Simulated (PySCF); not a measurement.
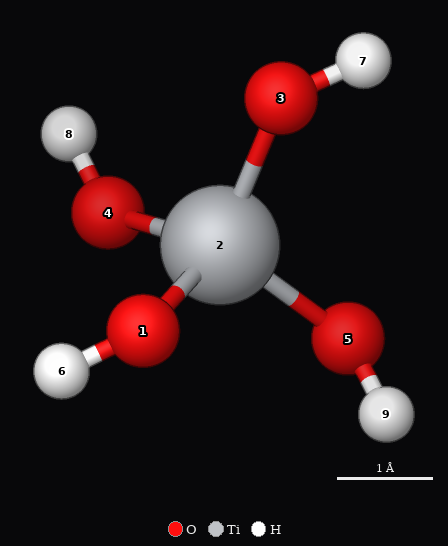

*The input geometry (ball-and-stick view, seen at a tilt; atoms are numbered from 1 in the order of the input). Sticks mark near contacts.*

Bond lengths as drawn: H–O 0.96 Å and O–Ti 1.80 Å.

Run report: TiH4O4, single-point calculation

- system: TiH4O4, SMILES O[Ti](O)(O)O
- method: r2SCAN/def2-SVP, RKS (PySCF 2.14.0)

The geometry comes from this level: PBE0-D4/def2-TZVP.

## Input (run.py)
```python
from pyscf import gto, dft

system = gto.Mole()
system.atom = 'input.xyz'
system.charge = 0
system.verbose = 3
system.max_memory = 1860
system.basis = 'def2-svp'
system.build()

myscf = dft.RKS(system)
myscf.xc = 'r2scan'
myscf.conv_tol = 1e-10
myscf.grids.level = 5
myscf.kernel()
if not myscf.converged:
    myscf = myscf.newton().run(myscf.mo_coeff, myscf.mo_occ)

e_final = myscf.e_tot
print('Final energy', e_final)
```

## File input.xyz
```
9
H4O4Ti
O     -0.125250     1.268390    -1.272730
Ti     0.000070     0.000090    -0.000050
O      1.651710    -0.715310    -0.066120
O     -1.235630    -1.279200    -0.283830
O     -0.290490     0.726280     1.622320
H     -0.813470     1.413950    -1.922910
H      2.270980    -0.885970     0.644480
H     -1.123140    -2.176250    -0.600550
H     -0.334770     1.648010     1.879390
```

Machine: 1 thread of Arm Neoverse V2, 112 GiB of memory available, shared host.

Command:
```bash
OMP_NUM_THREADS=1 python run.py
```

## Log
```
converged SCF energy = -1152.4845396895
Final energy -1152.4845396895037
```

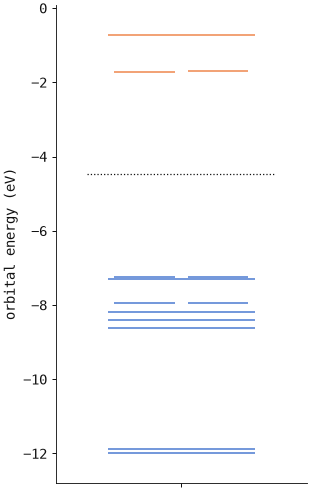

*Orbital energies near the frontier; the dotted line parts filled from empty levels, and levels within 0.02 eV of each other stand side by side.*

Highest filled −7.24 eV, lowest empty −1.71 eV, 5.53 eV apart.

## Key numbers

| quantity | value |
| --- | --- |
| outcome | converged |
| total energy | −1152.484540 hartree |
| basis functions | 107 |
| HOMO | −7.24 eV |
| LUMO | −1.71 eV |
| dipole moment | 0.00 D |
| wall time | 66 s |
| peak memory | 0.59 GiB |
